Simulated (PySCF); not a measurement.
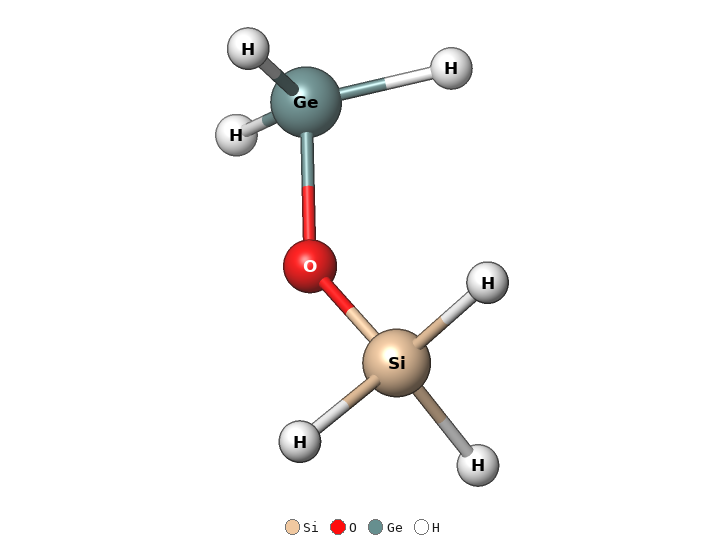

Geometry: a frame of a GFN2-xTB molecular-dynamics simulation, not a minimum. Level of theory: PBE0/def2-SVPD, gas phase (PySCF 2.14.0). Excitations: vertical, linear response.

What does the calculation give?

The species is GeH6OSi (`[SiH3][O][GeH3]`).
- dipole moment: 2.53 D
- HOMO energy (Kohn–Sham orbital): −7.90 eV
- LUMO energy (Kohn–Sham orbital): −0.83 eV
- HOMO–LUMO gap: 7.07 eV
- mean static polarisability: 58.9 bohr³
- lowest vertical singlet excitation: 5.84 eV
- its oscillator strength: 0.004
- brightest of the 5 lowest singlets: 7.28 eV
- its oscillator strength: 0.05

The TDDFT PBE0/def2-SVPD run behind this (9 atoms in its input) took 20 s (wall time) on one thread (processor not recorded).
